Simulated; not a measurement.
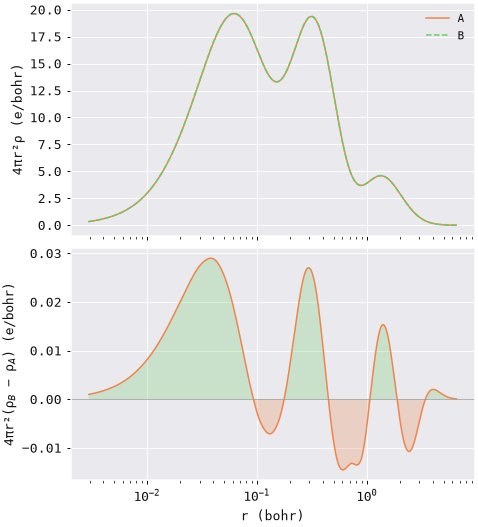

The neutral chlorine atom in [Ne] 3s2 3p5 (high spin) was computed by two methods: PBE; PBEsol. Both runs are scalar-relativistic, spin-polarised and spherical. Computed with the in-house radial solver.

The plot shows both radial densities and the radial density of run B less that of run A; on the logarithmic r axis, areas aren't charges.

A is PBEsol and B is PBE.

**How do the two densities differ?**

B holds 0.017 electrons more than A where the difference is positive (most at r = 0.038 bohr) and as many fewer where it is negative (most at r = 0.60 bohr), out of 17 electrons.

Run times: two timed runs behind this took 0.12 s of wall time each, on one thread (processor not recorded).
